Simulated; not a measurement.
## I(V) of Rh(111) / 5.0 Å / 1 layer Zn(0001) / 5.0 Å / Rh(111)

Aim: the current through Rh(111) / 5.0 Å / 1 layer Zn(0001) / 5.0 Å / Rh(111) against voltage, with the density solved under bias.

Program: an electronic-structure code. Level of theory: plane-wave DFT, PBE, PAW files; density and current solved under bias between two reservoirs (Landauer), atoms on ideal sites; PAW set soft_1. Results are calculated unless marked as measured.

## Step 1: The structure

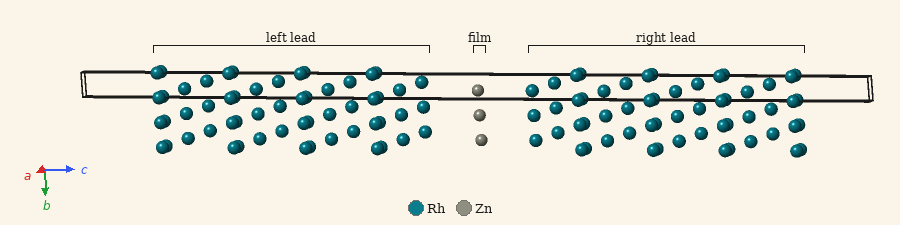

The cell as given, from the side, with the c axis across the page (rhodium blue, zinc grey). 1×3×1 cells are drawn. Some periodic images of atoms are drawn too.

The cell holds 25 atoms: 24 Rh and 1 Zn. Cell: a = 2.689 Å, b = 2.689 Å, c = 72.306 Å, α = 90.0°, β = 90.0°, γ = 120.0°. It derives from Rh and Zn. Regions: left lead, 12 atoms (12 Rh); right lead, 12 atoms (12 Rh); film, 1 atom (1 Zn). Vacuum lies along c.

## Step 2: With a voltage probe of 25 meV

The density is solved on a 8×8 mesh with one point along the slab's normal, since vacuum closes the cell; the transmission takes a finer 16×16 mesh, because tunnelling weighs small parts of the zone. The current is taken at 300 K, and the energy step of 0.036 eV resolves that Fermi function; the density is filled with the wider smearing of 0.1 eV, which the coarser mesh needs. The outer part of each lead acts as a reservoir. The middle film gets a voltage probe: a level width of 0.025 eV and a Fermi level of its own, at which no net current enters it.

File input.yaml:

```yaml
crystal:
  lattice:
    - [2.6891977995, 0.0, 0.0]
    - [-1.3445988998, 2.3289136102, 0.0]
    - [0.0, 0.0, 72.3058577926]
  atoms:
    - { symbol: Rh, position: [0.0, 0.0, 0.0968109668] }
    - { symbol: Rh, position: [0.3333333333, 0.6666666667, 0.1271780889] }
    - { symbol: Rh, position: [0.6666666667, 0.3333333333, 0.1575452109] }
    - { symbol: Rh, position: [0.0, 0.0, 0.187912333] }
    - { symbol: Rh, position: [0.3333333333, 0.6666666667, 0.218279455] }
    - { symbol: Rh, position: [0.6666666667, 0.3333333333, 0.2486465771] }
    - { symbol: Rh, position: [0.0, 0.0, 0.2790136991] }
    - { symbol: Rh, position: [0.3333333333, 0.6666666667, 0.3093808212] }
    - { symbol: Rh, position: [0.6666666667, 0.3333333333, 0.3397479433] }
    - { symbol: Rh, position: [0.0, 0.0, 0.3701150653] }
    - { symbol: Rh, position: [0.3333333333, 0.6666666667, 0.4004821874] }
    - { symbol: Rh, position: [0.6666666667, 0.3333333333, 0.4308493094] }
    - { symbol: Zn, position: [0.3333333333, 0.6666666667, 0.5] }
    - { symbol: Rh, position: [0.3333333333, 0.6666666667, 0.5691506906] }
    - { symbol: Rh, position: [0.6666666667, 0.3333333333, 0.5995178126] }
    - { symbol: Rh, position: [0.0, 0.0, 0.6298849347] }
    - { symbol: Rh, position: [0.3333333333, 0.6666666667, 0.6602520567] }
    - { symbol: Rh, position: [0.6666666667, 0.3333333333, 0.6906191788] }
    - { symbol: Rh, position: [0.0, 0.0, 0.7209863009] }
    - { symbol: Rh, position: [0.3333333333, 0.6666666667, 0.7513534229] }
    - { symbol: Rh, position: [0.6666666667, 0.3333333333, 0.781720545] }
    - { symbol: Rh, position: [0.0, 0.0, 0.812087667] }
    - { symbol: Rh, position: [0.3333333333, 0.6666666667, 0.8424547891] }
    - { symbol: Rh, position: [0.6666666667, 0.3333333333, 0.8728219111] }
    - { symbol: Rh, position: [0.0, 0.0, 0.9031890332] }
kpoints:
  mp_grid: { grid: [8, 8, 1] }
hamiltonian:
  xc: pbe
  pseudopotentials: { kind: paw, paw: { folder: soft_1 } }
scf:
  occupations: { method: fermi_dirac, width: 0.1 }
  max_iter: 80
output:
  current_voltage:
    leads: [[5, 6], [18, 19]]
    bias: [0.5]
    kmesh: [16, 16]
    de: 0.036
    electrode_ends: [11, 13]
    voltage_probe: { sites: [12, 12], broadening: 0.025 }
  write_potential: true
  write_density: true
  volumetric_format: npy
```

Launch:

```sh
$ dft run input.yaml --threads 4 --pin off --max-ram 15360MiB --backend cpu --events-out ev --progress --plain --runs-dir out
```

Numbers of over 12 decimals in the logs are rounded to 6 here.

The log of the run:

```text
Engine: dft, aarch64-unknown-linux-gnu
Pseudopotentials: kind: paw
Pseudopotential: Rh, paw, valence charge 17, recommended cutoff 420 eV (normal), soft_1/Rh.paw
Pseudopotential: Zn, paw, valence charge 12, recommended cutoff 420 eV (normal), soft_1/Zn.paw
Functional definition: PBE
  parameter kappa = 0.804
  parameter beta = 0.066725
  exchange = pbe_x(kappa = kappa, mu = beta*pi^2/3)
  correlation = pbe_c(beta = beta)
Crystal: 25 atoms, lattice volume = 452.845 Å³
Basis set: ecut = 420 eV, 8983 PW (Γ)
Bands: 252, of which v1, the nominal top of the filled ones, is band 210 counted from 1 (209 counted from 0)
Symmetry: 6 space group operations
Space group: P3m1 (ITA 156), of the structure as read, at distance tolerance 7.7e-5 Å
k-points: 10 of 64 (time reversal used)
Non-local potential: Rh, projectors of the file, l = 0: 3, l = 1: 2, l = 2: 2, l = 3: 1
Non-local potential: Zn, projectors of the file, l = 0: 2, l = 1: 2, l = 2: 3, l = 3: 1
PAW form: soft (Blöchl's): semilocal exchange-correlation on the pseudo side does not see the compensation charge
PAW one-centre angular grid: Rh, 590 points (default); XC on 64 Gauss nodes
PAW one-centre angular grid: Zn, 590 points (default); XC on 64 Gauss nodes
Initial wavefunctions: pseudopotential atomic-orbital guess
Functional: x = pbe(κ = 0.804, μ = 0.219515), c = pbe(β = 0.066725)
SCF iter   1: F=—  HF=-156997.598683 eV  |F-HF|=—  |Δ(HF+E_count)|=         —  Δρ=8.97e-2  dr2=9.95e1  ethr=3.10e-3  ⟨swp⟩=6.2  Hψ=8940  notcnv=0  defer=57
preconditioner: auto → LDOS  [metal: Δε(μ)=0.006 eV  Ē_g=6.181 eV  σ=0.100 eV  W_gap=0.01  n_scr=62 (ndim 8)  ℏωp=26.3 eV  f_vac=0.212  D(μ)=37.29/eV (n_scr^D=466)  β→1.0]
SCF iter   2: F=—  HF=-157001.426495 eV  |F-HF|=—  |Δ(HF+E_count)|=    3.83e0  Δρ=1.09e-1  dr2=5.01e1  ethr=3.10e-3  ⟨swp⟩=3.1  Hψ=6411  notcnv=0  defer=94
SCF iter   3: F=—  HF=-156986.482300 eV  |F-HF|=—  |Δ(HF+E_count)|=    1.49e1  Δρ=1.21e-2  dr2=5.82e-1  ethr=3.10e-3  ⟨swp⟩=2.3  Hψ=5180  notcnv=0  defer=118
SCF iter   4: F=—  HF=-156986.340493 eV  |F-HF|=—  |Δ(HF+E_count)|=   1.42e-1  Δρ=2.68e-3  dr2=9.26e-2  ethr=1.39e-4  ⟨swp⟩=3.3  Hψ=6216  notcnv=0  defer=98
SCF iter   5: F=—  HF=-156986.328927 eV  |F-HF|=—  |Δ(HF+E_count)|=   1.16e-2  Δρ=1.33e-3  dr2=9.35e-3  ethr=2.20e-5  ⟨swp⟩=2.1  Hψ=3724  notcnv=0  defer=98
SCF iter   6: F=—  HF=-156986.329221 eV  |F-HF|=—  |Δ(HF+E_count)|=   2.94e-4  Δρ=4.01e-4  dr2=1.94e-3  ethr=2.23e-6  ⟨swp⟩=3.2  Hψ=4696  notcnv=0  defer=97
SCF iter   7: F=—  HF=-156986.329277 eV  |F-HF|=—  |Δ(HF+E_count)|=   5.67e-5  Δρ=1.61e-4  dr2=8.20e-4  ethr=4.62e-7  ⟨swp⟩=2.9  Hψ=3383  notcnv=0  defer=97
SCF iter   8: F=—  HF=-156986.329289 eV  |F-HF|=—  |Δ(HF+E_count)|=   1.19e-5  Δρ=7.66e-5  dr2=1.08e-4  ethr=1.95e-7  ⟨swp⟩=2.1  Hψ=3137  notcnv=0  defer=97
SCF iter   9: F=—  HF=-156986.329278 eV  |F-HF|=—  |Δ(HF+E_count)|=   1.13e-5  Δρ=3.73e-5  dr2=1.05e-5  ethr=2.57e-8  ⟨swp⟩=2.3  Hψ=3393  notcnv=0  defer=97
SCF iter  10: F=—  HF=-156986.330773 eV  |F-HF|=—  |Δ(HF+E_count)|=   1.49e-3  Δρ=9.42e-6  dr2=1.10e-6  ethr=2.49e-9  ⟨swp⟩=2.8  Hψ=3676  notcnv=0  defer=97
SCF iter  11: F=—  HF=-156986.330773 eV  |F-HF|=—  |Δ(HF+E_count)|=   3.43e-7  Δρ=4.02e-6  dr2=2.19e-7  ethr=2.61e-10  ⟨swp⟩=2.6  Hψ=3758  notcnv=0  defer=97
SCF iter  12: F=-156986.330773 eV  HF=-156986.330773 eV  |F-HF|=2.43e-8  |Δ(HF+E_count)|=   2.87e-8  Δρ=1.65e-6  dr2=4.09e-8  ethr=2.38e-11  ⟨swp⟩=12.4  Hψ=7888  notcnv=0
SCF 1 converged in 12 iterations: F = -156986.330773 eV  dr2 = 4.09e-8
  greatest PAW one-centre occupation: 1.000 electrons in one spin orbital (limit 2), on the Rh atom at site 22 (counted from 0), in its partial waves of l = 0
bias +0 V, iteration  1: dr2 5.17e-2 eV, mean Fermi level 15.5463 eV
bias +0 V, iteration  2: dr2 2.50e-3 eV, mean Fermi level 15.5471 eV
bias +0 V, iteration  3: dr2 8.56e-4 eV, mean Fermi level 15.5456 eV
bias +0 V, iteration  4: dr2 5.62e-5 eV, mean Fermi level 15.5468 eV
bias +0 V, iteration  5: dr2 1.11e-5 eV, mean Fermi level 15.5473 eV
bias +0 V, iteration  6: dr2 1.34e-6 eV, mean Fermi level 15.5475 eV
bias +0 V, iteration  7: dr2 1.50e-7 eV, mean Fermi level 15.5476 eV
bias +0 V, iteration  8: dr2 1.23e-8 eV, mean Fermi level 15.5476 eV
transmission: 144 of 1440 steps passed
transmission: 288 of 1440 steps passed
[...]
transmission: 1440 of 1440 steps passed
bias +0.5 V, iteration  1: dr2 2.86e3 eV, mean Fermi level 15.5372 eV
bias +0.5 V, iteration  2: dr2 9.88e2 eV, mean Fermi level 15.5512 eV
bias +0.5 V, iteration  3: dr2 1.16e0 eV, mean Fermi level 15.5422 eV
bias +0.5 V, iteration  4: dr2 1.50e-1 eV, mean Fermi level 15.5464 eV
bias +0.5 V, iteration  5: dr2 2.10e-4 eV, mean Fermi level 15.5476 eV
bias +0.5 V, iteration  6: dr2 1.12e-4 eV, mean Fermi level 15.5475 eV
bias +0.5 V, iteration  7: dr2 8.22e-6 eV, mean Fermi level 15.5475 eV
bias +0.5 V, iteration  8: dr2 1.20e-6 eV, mean Fermi level 15.5475 eV
bias +0.5 V, iteration  9: dr2 2.02e-7 eV, mean Fermi level 15.5475 eV
bias +0.5 V, iteration 10: dr2 8.00e-8 eV, mean Fermi level 15.5475 eV
transmission: 144 of 1440 steps passed
transmission: 288 of 1440 steps passed
[...]
transmission: 1440 of 1440 steps passed
bias +0.5 V, iteration  1: dr2 4.17e-4 eV, mean Fermi level 15.5476 eV
bias +0.5 V, iteration  2: dr2 6.34e-5 eV, mean Fermi level 15.5479 eV
bias +0.5 V, iteration  3: dr2 7.92e-7 eV, mean Fermi level 15.5482 eV
bias +0.5 V, iteration  4: dr2 8.37e-8 eV, mean Fermi level 15.5482 eV
transmission: 144 of 1440 steps passed
transmission: 288 of 1440 steps passed
[...]
transmission: 1440 of 1440 steps passed
bias +0.5 V, iteration  1: dr2 6.47e-5 eV, mean Fermi level 15.5482 eV
bias +0.5 V, iteration  2: dr2 5.64e-6 eV, mean Fermi level 15.5480 eV
bias +0.5 V, iteration  3: dr2 1.35e-7 eV, mean Fermi level 15.5479 eV
bias +0.5 V, iteration  4: dr2 4.43e-8 eV, mean Fermi level 15.5479 eV
transmission: 144 of 1440 steps passed
transmission: 288 of 1440 steps passed
[...]
transmission: 1440 of 1440 steps passed
WARN: The output density's exchange-correlation potential varies sharply where the density is thin. Do not read a vacuum level from v_tot or v_xc, or from such a field of the output density. On a cell that repeats whose density bears no net charge and no dipole along the vacuum's axis use v_es (v_loc + v_h of the components); under efield.dipole_correction with no amplitude use v_es + v_field, which holds any externa [...]
SCF converged after 12 iterations
Free energy (F): -156986.330773 eV
Harris-Foulkes:  -156986.330773 eV  (|F-HF|=2.43e-8)
Internal energy: -156985.042532 eV  (E = F + TS)
E sigma→0 (E₀):  -156985.686653 eV
Entropy (-TS):   -1.288241 eV (-51.530 meV/atom)
Fermi energy:    15.545440 eV
--- Per-component energies (eV) ---
  E_band       = -4698.124160
  E_kinetic    = 13039.106600
  E_local      = -639920.563540  (includes V_loc(G=0)·N_el)
  E_nonlocal   = 7979.290196
  E_hartree    = 313840.859404
  E_xc         = -4917.547469
  E_vxc        = -6122.979462  (∫ρ·V_xc dr)
  E_paw        = -88377.621786  (= ΣΔE_a)
  E_vpaw       = -7354.675182  (= ΣTr[D̂ρ^β])
  E_aug_tail   = 0.001656  (compensation charges beyond the density's cutoff)
  E_ewald      = 241371.432407
  E_smearing   = -1.288241  (= −TS)
  E_closure    = 0.000000  (closes the sum)
  Σ components = -156986.330773   (vs F -156986.330773, Δ=0.00e0)
--- Band table (eV; the first three rows and the last of 10) ---
  k-point 0: bands = [... 206 lower, 14.5257, 14.5257, 14.5994, 14.5994, 14.5995, 14.5995, 14.6193, 14.7705, ... 38 higher]
  k-point 1: bands = [... 206 lower, 14.3836, 14.3836, 14.3927, 14.4306, 14.5094, 14.5347, 14.5803, 14.5803, ... 38 higher]
  k-point 2: bands = [... 206 lower, 14.5740, 14.5740, 14.6122, 14.6169, 14.7092, 14.7093, 14.8363, 14.8363, ... 38 higher]
  k-point 9: bands = [... 206 lower, 15.6967, 15.7468, 15.7469, 15.8708, 15.8708, 15.8849, 15.8849, 15.9798, ... 38 higher]
--- Current–voltage curve ---
  leads      : [5, 6] from 7.00 to 31.15 and [18, 19] from 41.15 to 65.31 Å, reservoirs outside 22.37 and 49.94
  electrodes : end at 31.15 and 41.15 Å
  density    : 266 bands, filled at a thermal energy of 1.000e-1 eV; current at 300 K
  bias (V)   current (A)   every other point   every other energy   edges, levels   drop (V)   electrons moved   misfit (meV)   iterations
        +0      0.0000e0            0.0000e0             0.0000e0        0.0000e0     +0.000            0.00e0           26.8   8
      +0.5     2.5379e-6           2.7257e-6            2.5380e-6      1.5228e-10     +0.491           3.37e-3           27.0   18
  At 0 V the conductance is 6.0812e-6 S, 9.7099e13 S/m².
```

The job ended after 7.4 min (4 threads of Arm Neoverse V2, shared host; peak memory 3 GiB).

Reading the cycles: dr2 is the Hartree energy of the density residual (eV), the measure of convergence; HF is the Harris–Foulkes estimate of the energy, which meets the free energy F at convergence.

Numbers from this step:

- free energy: -156986.3308 eV
- energy at zero smearing: -156985.6867 eV
- Fermi energy: 15.55 eV
- conductance at 0 V: 9.71e13 S/m²
- conductance at 0 V per cell: 0.07849 G₀
- current at 0.5 V: 2.54e-6 A
- voltage drop at 0.5 V: 0.4911 V
- cell area: 6.263 Å²
- I/V at the lowest positive bias, per cell: 0.06551 G₀

Cell area 6.263 Å². The current through one cell, I by bias:

```tsv
bias (V)	current through one cell, I (μA)
0.000	0
0.500	2.54
```

Curves for up to five of the biases; the window between the two Fermi levels is ±V/2. The transmission per spin, zone mean by energy, zero at the mean Fermi level; read off at these points:

```tsv
energy (eV)	0 V	0.5 V
-0.540	-	0.0224
-0.432	-	0.0327
-0.288	0.0395	0.0356
-0.180	0.0514	0.0392
-0.072	0.0722	0.0602
0.000	0.0752	0.0724
0.072	0.0698	0.0741
0.180	0.0648	0.0672
0.288	0.0708	0.0706
0.432	-	0.0677
0.540	-	0.0613
```

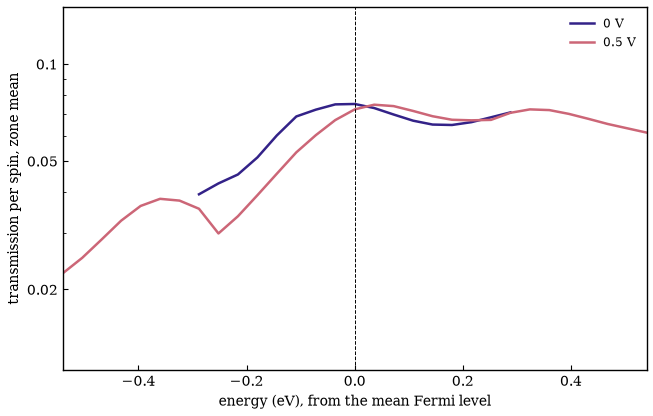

Transmission per spin, zone mean, plotted against energy.

Open channels of the leads at 0 V, zone mean against energy, zero at the Fermi level:

```tsv
energy (eV)	channels left	channels right
-0.288	1.52	1.52
-0.252	1.52	1.52
-0.216	1.62	1.62
-0.180	1.71	1.71
-0.144	1.76	1.76
-0.108	1.80	1.80
-0.072	1.88	1.88
-0.036	1.88	1.88
0.000	1.88	1.88
0.036	1.85	1.85
0.072	1.85	1.85
0.108	1.95	1.95
0.144	1.80	1.80
0.180	1.80	1.80
0.216	1.90	1.90
0.252	1.99	1.99
0.288	1.97	1.97
```

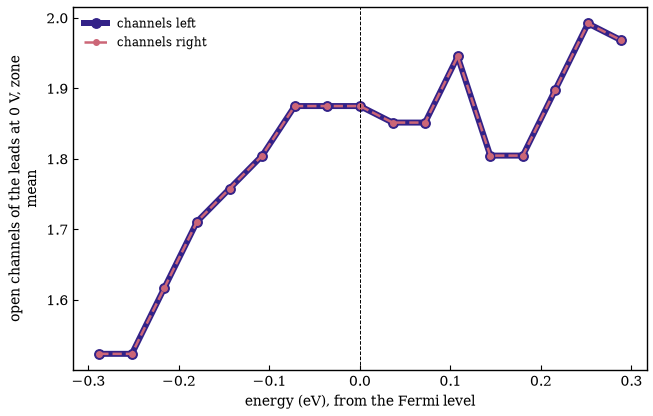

Open channels of the leads at 0 V, zone mean, plotted against energy.

Hartree potential energy less that at 0 V, planar mean, 0.5 V against z:

```tsv
z (Å)	Hartree potential energy less that at 0 V, planar mean, 0.5 V (eV)
0	-0.00215
5	0.227
10	0.250
15	0.247
20	0.248
25	0.246
30	0.243
35	0.0178
40	-0.231
45	-0.245
50	-0.248
55	-0.245
60	-0.247
65	-0.249
70	-0.110
```

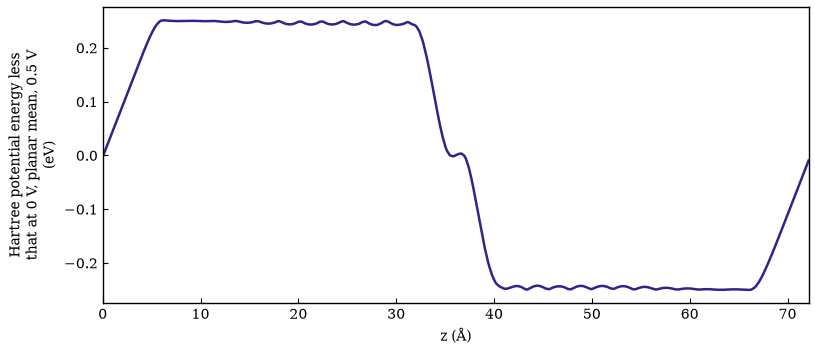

Hartree potential energy less that at 0 V, planar mean, 0.5 V, plotted against z.

The biased cycles converged, and the potential of a lead differs from one period to the next by at most 27 meV, within some hundredths of an eV as wanted.

By hand: at 0.5 V the transmission averages 0.0612 per spin between −V/2 and V/2, so I ≈ G0 T V = 7.748×10⁻⁵ S × 0.0612 × 0.5 V = 2.4e-6 A, against 2.5e-6 A from the program's sum. The listed transmission is the coherent part alone; the rest of the current passes by way of the voltage probe.

(Continued in part 2 of 2.)

[Logs are printed without paths, hosts, clocks, repeated set-up lines and the standing remarks that a program may print on its own settings, such as how far it seeks lower states.]

[Hosts, paths, dates, database ids (printed as entryN), source tags and the programs' standing remarks are cut or masked in the printed files.]
